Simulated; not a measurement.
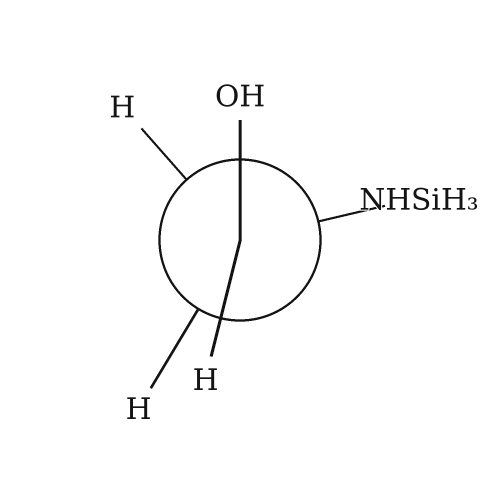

A Newman projection along the Al–C bond, aluminium in front; angles are drawn as computed, but eclipsed bonds slightly apart. The geometry was computed by an optimisation with PBE0-D4/def2-TZVP. No frequency run is at hand to confirm it as a minimum.

Which molecule is it?

Answer. CH8AlNOSi, [OH][AlH][CH2]N[SiH3]

What is the torsion angle from the front OH to the back NHSiH3? The sign is positive where the front bond must turn clockwise to cover the back bond.

Answer. 77°, synclinal (gauche).

The PBE0-D4/def2-TZVP relaxation behind this (13 atoms in its input) needed 68 s of wall time on 4 threads of Arm Neoverse V1. The host was shared, and the program was a development build.
